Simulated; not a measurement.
**BiH: geometry relaxation (part 1 of 2)**

- system: BiH (P-6m2, 2 atoms in the cell)
- method: DFT PBE, scalar-relativistic, plane waves, PAW, no spin polarisation

The structure was made by a generator, so it may or may not be a known phase. Figures and captions count atoms from 1; the log counts them from 0 in places.

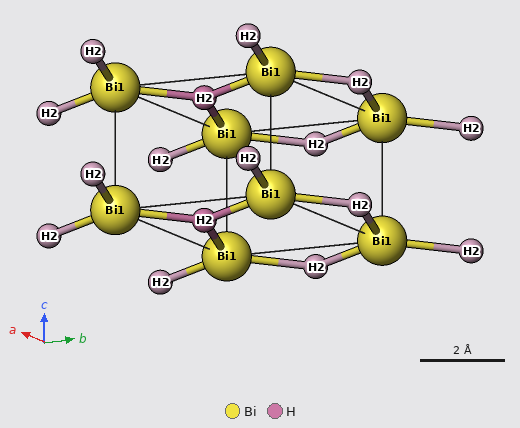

Figure 1. The starting structure (ball-and-stick view of the cell of the calculation, seen at an oblique angle; neighbours outside the cell are drawn fainter; atoms are numbered from 1 in the order of the input). Near neighbours in the crystal (not all of them lie inside the picture): Bi has 3 H at 2.23 Å; H has 3 Bi at 2.23 Å.

**Input file**
```yaml
crystal:
  lattice:
    - [3.8554262391, 0.0, 0.0]
    - [-1.9277131195, 3.3388970655, 0.0]
    - [0.0, 0.0, 3.2218052636]
  atoms:
    - { symbol: Bi, position: [0.0, 0.0, 0.0] }
    - { symbol: H, position: [0.6666666667, 0.3333333333, 0.0] }
basis:
  ecutwfc: 420
kpoints:
  mp_grid: { grid: [18, 18, 18] }
hamiltonian:
  xc: pbe
scf:
  occupations: { method: gaussian, width: 0.1 }
output:
  forces: true
  stress: true
  eigenvalues: true
  write_density: true
  write_potential: true
  elf: true
  volumetric_format: npy
relax:
  adjacent_minimum: "off"
  f_tol: 0.01
  max_steps: 80
  cell: { stress_tol: 0.05 }
```

Command:
```bash
dft run input.yaml --threads 1 --pin off --max-ram 2560MiB --backend cpu --events-out ev --progress --plain --runs-dir out
```

**What the program printed**
```
Engine: dft, aarch64-unknown-linux-gnu
Pseudopotentials: kind: paw
Pseudopotential: Bi, paw, valence charge 15, recommended cutoff 420 eV (normal), Bi.paw
Pseudopotential: H, paw, valence charge 1, recommended cutoff 420 eV (normal), H.paw
Functional definition: PBE
  parameter kappa = 0.804
  parameter beta = 0.06672455060314922
  exchange = pbe_x(kappa = kappa, mu = beta*pi^2/3)
  correlation = pbe_c(beta = beta)
Crystal: 2 atoms, lattice volume = 41.474 Å³
Basis set: ecut = 420 eV, 839 PW (Γ), exchange–correlation on 54×54×48 points (8 copies of the dense FFT grid, shifted against one another)
Bands: 12, of which v1, the nominal top of the filled ones, is band 8 counted from 1 (7 counted from 0)
Symmetry: 12 space group operations
Space group: P-6m2 (ITA 187), of the structure as read, at distance tolerance 3.5e-5 Å
k-points: 370 of 5832 (time reversal used)
Non-local potential: Bi, projectors of the file, l = 0: 2, l = 1: 2, l = 2: 2, l = 3: 2
Non-local potential: H, projectors of the file, l = 0: 2, l = 1: 1
PAW form: soft (Blöchl's): semilocal exchange-correlation on the pseudo side does not see the compensation charge
PAW one-centre angular grid: Bi, 590 points (default); XC on 64 Gauss nodes
PAW one-centre angular grid: H, 110 points (default); XC on 64 Gauss nodes
Initial density: superposition of atomic densities (neutral atoms: chi_scale 0, normalization atom), corrected by the library's trained network
Initial wavefunctions: pseudopotential atomic-orbital guess
Functional: x = pbe(κ = 0.804, μ = 0.2195149727645171), c = pbe(β = 0.06672455060314922)
SCF iter   1: F=—  HF=-12411.443654 eV  |F-HF|=—  |Δ(HF+E_count)|=         —  Δρ=1.90e-3  dr2=1.39e-3  ethr=1.77e-3  ⟨swp⟩=5.2  Hψ=24756  notcnv=0
preconditioner: auto → none  [metal: Δε(μ)=0.008 eV  Ē_g=10.743 eV  σ=0.100 eV  W_gap=0.05  n_scr=8 (ndim 8)  ℏωp=14.1 eV  f_vac=0.000  D(μ)=0.74/eV (n_scr^D=0)  sad-step TF]
SCF iter   2: F=—  HF=-12411.442879 eV  |F-HF|=—  |Δ(HF+E_count)|=   7.75e-4  Δρ=1.26e-3  dr2=6.69e-4  ethr=8.66e-6  ⟨swp⟩=2.1  Hψ=9814  notcnv=0
SCF iter   3: F=—  HF=-12411.443048 eV  |F-HF|=—  |Δ(HF+E_count)|=   1.68e-4  Δρ=8.67e-4  dr2=3.76e-4  ethr=4.18e-6  ⟨swp⟩=2.0  Hψ=7346  notcnv=0
SCF iter   4: F=—  HF=-12411.442911 eV  |F-HF|=—  |Δ(HF+E_count)|=   1.37e-4  Δρ=3.31e-4  dr2=4.91e-5  ethr=2.35e-6  ⟨swp⟩=2.0  Hψ=7333  notcnv=0
SCF iter   5: F=—  HF=-12411.442885 eV  |F-HF|=—  |Δ(HF+E_count)|=   2.57e-5  Δρ=4.08e-5  dr2=6.65e-7  ethr=3.07e-7  ⟨swp⟩=2.0  Hψ=7342  notcnv=0
SCF iter   6: F=—  HF=-12411.442885 eV  |F-HF|=—  |Δ(HF+E_count)|=   9.73e-8  Δρ=3.39e-5  dr2=5.70e-7  ethr=6.25e-10  ⟨swp⟩=11.1  Hψ=34847  notcnv=0
SCF iter   7: F=-12411.442885 eV  HF=-12411.442885 eV  |F-HF|=5.43e-8  |Δ(HF+E_count)|=   2.16e-7  Δρ=1.12e-5  dr2=5.74e-8  ethr=6.25e-10  ⟨swp⟩=7.2  Hψ=28071  notcnv=0
SCF 1 converged in 7 iterations: F = -12411.442885 eV  dr2 = 5.74e-8
  greatest PAW one-centre occupation: 0.988 electrons in one spin orbital (limit 2), on the Bi atom at site 0 (counted from 0), in its partial waves of l = 2
relax step   1: F+E_penalty+E_count = -12411.44288497 eV  Δ(F+E_penalty+E_count) = +0.000e0 eV  max|allowed force component| = 3.730e-17 eV/Å  Δτ_max = 0.0000 Å  P = +0.625 GPa  Ω = 41.474 Å³  (7 SCF iters, dr2 threshold 1.00e-7 eV, accepted)
Crystal: 2 atoms, lattice volume = 43.062 Å³
Basis set: ecut = 420 eV, 851 PW (Γ), exchange–correlation on 54×54×48 points (8 copies of the dense FFT grid, shifted against one another)
Initial density: handed on by an earlier stage of this run
Initial wavefunctions: those handed on with the density
iter 1 solved again at ethr=2.29e-6 eV; its pass at ethr=3.10e-3 eV (dr2=3.66e-4 eV) is discarded
SCF iter   1: F=—  HF=-12411.441044 eV  |F-HF|=—  |Δ(HF+E_count)|=         —  Δρ=8.27e-4  dr2=3.56e-4  ethr=2.29e-6  ⟨swp⟩=2.6  Hψ=40672  notcnv=0
preconditioner: auto → none  [metal: Δε(μ)=0.003 eV  Ē_g=10.576 eV  σ=0.100 eV  W_gap=0.01  n_scr=8 (ndim 8)  ℏωp=13.9 eV  f_vac=0.000  D(μ)=0.66/eV (n_scr^D=0)]
SCF iter   2: F=—  HF=-12411.441122 eV  |F-HF|=—  |Δ(HF+E_count)|=   7.84e-5  Δρ=4.22e-4  dr2=7.05e-5  ethr=2.22e-6  ⟨swp⟩=1.7  Hψ=4729  notcnv=0
SCF iter   3: F=—  HF=-12411.441176 eV  |F-HF|=—  |Δ(HF+E_count)|=   5.43e-5  Δρ=9.52e-5  dr2=5.09e-6  ethr=4.41e-7  ⟨swp⟩=2.0  Hψ=5336  notcnv=0
SCF iter   4: F=-12411.441177 eV  HF=-12411.441177 eV  |F-HF|=4.90e-8  |Δ(HF+E_count)|=   1.15e-6  Δρ=2.04e-5  dr2=1.04e-7  ethr=1.25e-9  ⟨swp⟩=9.1  Hψ=37257  notcnv=0
SCF 2 converged in 4 iterations: F = -12411.441177 eV  dr2 = 1.04e-7
relax step   2: F+E_penalty+E_count = -12411.44117746 eV  Δ(F+E_penalty+E_count) = +1.708e-3 eV  max|allowed force component| = 1.278e-16 eV/Å  Δτ_max = 0.0000 Å  P = -0.811 GPa  Ω = 43.062 Å³  energy of the carried Pulay correction = -6.671e-4 eV  (4 SCF iters, dr2 threshold 2.00e-7 eV, rejected (line search))
Crystal: 2 atoms, lattice volume = 42.085 Å³
Basis set: ecut = 420 eV, 827 PW (Γ), exchange–correlation on 54×54×48 points (8 copies of the dense FFT grid, shifted against one another)
iter 1 solved again at ethr=9.65e-7 eV; its pass at ethr=3.10e-3 eV (dr2=1.54e-4 eV) is discarded
SCF iter   1: F=—  HF=-12411.447040 eV  |F-HF|=—  |Δ(HF+E_count)|=         —  Δρ=5.23e-4  dr2=1.52e-4  ethr=9.65e-7  ⟨swp⟩=2.5  Hψ=38647  notcnv=0
preconditioner: auto → none  [metal: Δε(μ)=0.009 eV  Ē_g=10.673 eV  σ=0.100 eV  W_gap=0.05  n_scr=8 (ndim 8)  ℏωp=14.0 eV  f_vac=0.000  D(μ)=0.73/eV (n_scr^D=0)]
SCF iter   2: F=—  HF=-12411.447031 eV  |F-HF|=—  |Δ(HF+E_count)|=   9.19e-6  Δρ=2.08e-4  dr2=1.99e-5  ethr=9.49e-7  ⟨swp⟩=1.8  Hψ=4749  notcnv=0
SCF iter   3: F=—  HF=-12411.447039 eV  |F-HF|=—  |Δ(HF+E_count)|=   7.71e-6  Δρ=6.37e-5  dr2=1.74e-6  ethr=1.24e-7  ⟨swp⟩=2.0  Hψ=5091  notcnv=0
SCF iter   4: F=—  HF=-12411.447038 eV  |F-HF|=—  |Δ(HF+E_count)|=   1.16e-6  Δρ=1.41e-5  dr2=5.01e-8  ethr=1.09e-8  ⟨swp⟩=2.4  Hψ=6581  notcnv=0
SCF iter   5: F=—  HF=-12411.447038 eV  |F-HF|=—  |Δ(HF+E_count)|=   3.16e-8  Δρ=2.84e-6  dr2=2.05e-9  ethr=3.13e-10  ⟨swp⟩=2.4  Hψ=7320  notcnv=0
SCF iter   6: F=—  HF=-12411.447038 eV  |F-HF|=—  |Δ(HF+E_count)|=   2.90e-9  Δρ=3.54e-7  dr2=3.10e-11  ethr=1.28e-11  ⟨swp⟩=2.0  Hψ=5584  notcnv=0
SCF iter   7: F=-12411.447038 eV  HF=-12411.447038 eV  |F-HF|=0.00e0  |Δ(HF+E_count)|=  1.09e-11  Δρ=5.53e-8  dr2=8.08e-13  ethr=1.00e-12  ⟨swp⟩=6.5  Hψ=19409  notcnv=0
SCF 3 converged in 7 iterations: F = -12411.447038 eV  dr2 = 8.08e-13
relax step   3: F+E_penalty+E_count = -12411.44703771 eV  Δ(F+E_penalty+E_count) = -4.153e-3 eV  max|allowed force component| = 9.244e-17 eV/Å  Δτ_max = 0.0000 Å  P = +0.032 GPa  Ω = 42.085 Å³  energy of the carried Pulay correction = -2.575e-4 eV  (7 SCF iters, accepted)
Crystal: 2 atoms, lattice volume = 42.164 Å³
iter 1 solved again at ethr=5.55e-8 eV; its pass at ethr=3.10e-3 eV (dr2=8.88e-6 eV) is discarded
SCF iter   1: F=—  HF=-12411.447025 eV  |F-HF|=—  |Δ(HF+E_count)|=         —  Δρ=1.39e-4  dr2=7.35e-6  ethr=5.55e-8  ⟨swp⟩=3.0  Hψ=36601  notcnv=0
preconditioner: auto → none  [metal: Δε(μ)=0.010 eV  Ē_g=10.665 eV  σ=0.100 eV  W_gap=0.06  n_scr=8 (ndim 8)  ℏωp=14.0 eV  f_vac=0.000  D(μ)=0.73/eV (n_scr^D=0)]
SCF iter   2: F=—  HF=-12411.447023 eV  |F-HF|=—  |Δ(HF+E_count)|=   1.76e-6  Δρ=3.17e-5  dr2=3.81e-7  ethr=4.59e-8  ⟨swp⟩=1.8  Hψ=4773  notcnv=0
SCF iter   3: F=—  HF=-12411.447023 eV  |F-HF|=—  |Δ(HF+E_count)|=   7.42e-8  Δρ=1.46e-5  dr2=6.63e-8  ethr=1.34e-10  ⟨swp⟩=11.1  Hψ=32771  notcnv=0
SCF iter   4: F=-12411.447023 eV  HF=-12411.447023 eV  |F-HF|=4.00e-11  |Δ(HF+E_count)|=   2.76e-8  Δρ=1.88e-6  dr2=1.15e-9  ethr=1.34e-10  ⟨swp⟩=8.2  Hψ=25110  notcnv=0
SCF 4 converged in 4 iterations: F = -12411.447023 eV  dr2 = 1.15e-9
relax step   4: F+E_penalty+E_count = -12411.44702286 eV  Δ(F+E_penalty+E_count) = +1.484e-5 eV  max|allowed force component| = 4.213e-17 eV/Å  Δτ_max = 0.0000 Å  P = -0.056 GPa  Ω = 42.164 Å³  energy of the carried Pulay correction = -2.923e-4 eV  (4 SCF iters, dr2 threshold 2.15e-8 eV, accepted)
Crystal: 2 atoms, lattice volume = 42.111 Å³
iter 1 solved again at ethr=9.70e-9 eV; its pass at ethr=3.10e-3 eV (dr2=1.55e-6 eV) is discarded
SCF iter   1: F=—  HF=-12411.447058 eV  |F-HF|=—  |Δ(HF+E_count)|=         —  Δρ=5.93e-5  dr2=1.53e-6  ethr=9.70e-9  ⟨swp⟩=3.9  Hψ=36247  notcnv=0
preconditioner: auto → none  [metal: Δε(μ)=0.013 eV  Ē_g=10.672 eV  σ=0.100 eV  W_gap=0.07  n_scr=8 (ndim 8)  ℏωp=14.0 eV  f_vac=0.000  D(μ)=0.74/eV (n_scr^D=0)]
SCF iter   2: F=—  HF=-12411.447057 eV  |F-HF|=—  |Δ(HF+E_count)|=   6.19e-7  Δρ=1.20e-5  dr2=7.69e-8  ethr=9.54e-9  ⟨swp⟩=1.9  Hψ=4771  notcnv=0
SCF iter   3: F=-12411.447057 eV  HF=-12411.447057 eV  |F-HF|=1.17e-9  |Δ(HF+E_count)|=  6.04e-10  Δρ=5.47e-6  dr2=1.24e-8  ethr=8.10e-11  ⟨swp⟩=9.0  Hψ=30764  notcnv=0
SCF 5 converged in 3 iterations: F = -12411.447057 eV  dr2 = 1.24e-8
relax step   5: F+E_penalty+E_count = -12411.44705707 eV  Δ(F+E_penalty+E_count) = -3.421e-5 eV  max|allowed force component| = 9.165e-17 eV/Å  Δτ_max = 0.0000 Å  P = -0.001 GPa  Ω = 42.111 Å³  energy of the carried Pulay correction = -2.692e-4 eV  (3 SCF iters, dr2 threshold 1.30e-8 eV, accepted)
Initial wavefunctions: pseudopotential atomic-orbital guess (no wavefunctions were taken with the density)
iter 1 solved again at ethr=5.26e-7 eV; its pass at ethr=3.10e-3 eV (dr2=8.42e-5 eV) is discarded
SCF iter   1: F=—  HF=-12411.447181 eV  |F-HF|=—  |Δ(HF+E_count)|=         —  Δρ=1.47e-4  dr2=2.98e-7  ethr=5.26e-7  ⟨swp⟩=3.6  Hψ=37909  notcnv=0
preconditioner: auto → none  [metal: Δε(μ)=0.013 eV  Ē_g=10.671 eV  σ=0.100 eV  W_gap=0.07  n_scr=8 (ndim 8)  ℏωp=14.0 eV  f_vac=0.000  D(μ)=0.73/eV (n_scr^D=0)]
SCF iter   2: F=—  HF=-12411.447304 eV  |F-HF|=—  |Δ(HF+E_count)|=   1.23e-4  Δρ=7.33e-5  dr2=6.34e-8  ethr=1.86e-9  ⟨swp⟩=2.1  Hψ=6241  notcnv=0
SCF iter   3: F=—  HF=-12411.447345 eV  |F-HF|=—  |Δ(HF+E_count)|=   4.12e-5  Δρ=7.65e-6  dr2=3.49e-9  ethr=3.96e-10  ⟨swp⟩=2.0  Hψ=5461  notcnv=0
SCF iter   4: F=—  HF=-12411.447346 eV  |F-HF|=—  |Δ(HF+E_count)|=   3.90e-7  Δρ=6.41e-7  dr2=4.01e-11  ethr=2.18e-11  ⟨swp⟩=2.3  Hψ=7345  notcnv=0
SCF iter   5: F=-12411.447346 eV  HF=-12411.447346 eV  |F-HF|=1.27e-11  |Δ(HF+E_count)|=   2.06e-9  Δρ=9.25e-8  dr2=1.11e-12  ethr=1.00e-12  ⟨swp⟩=7.2  Hψ=23773  notcnv=0
SCF 6 converged in 5 iterations: F = -12411.447346 eV  dr2 = 1.11e-12
relax step   6: F+E_penalty+E_count = -12411.44734565 eV  Δ(F+E_penalty+E_count) = -2.886e-4 eV  max|allowed force component| = 5.464e-17 eV/Å  Δτ_max = 0.0000 Å  P = +0.002 GPa  Ω = 42.111 Å³  stress off target by 6.61e-3 GPa  SCF on the basis re-selected at this cell (its energy is not comparable with the rows above)  (5 SCF iters)
```

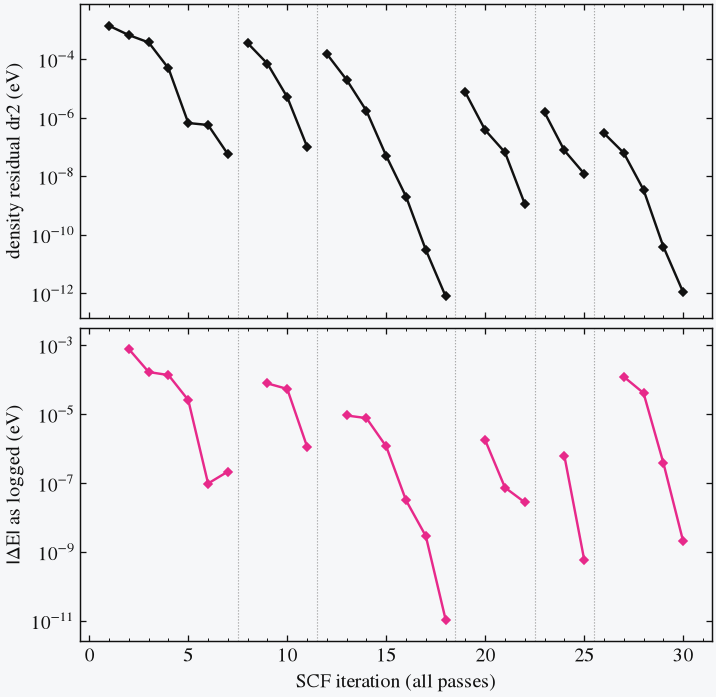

Figure 2. Convergence of the self-consistent field: density residual dr2 and size of the energy change against the SCF iteration. The dotted lines part the SCF passes of the relaxation: geometry steps, rejected trials and re-solves on a re-selected basis. The 6 passes take 3 to 7 iterations each, 30 in all.

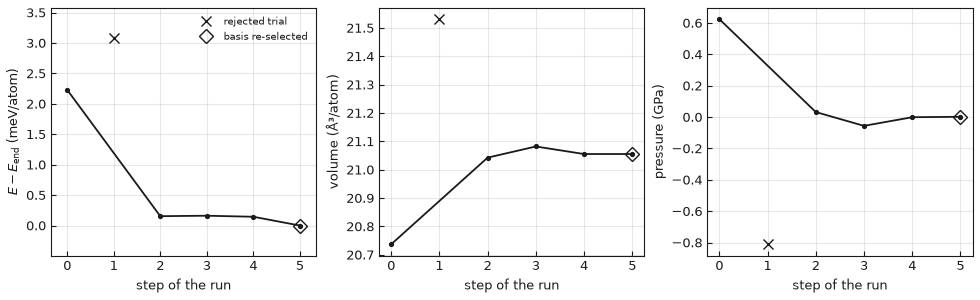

Figure 3. Progress of the relaxation, step by step (the first geometry is step 0 here and step 1 in the log).

Timing: the PBE cell relaxation behind this (2 atoms in its input) took 2.3 min of wall time on one thread of Arm Neoverse V1, with a peak memory of 0.52 GiB. The host was shared, and the program was a development build.
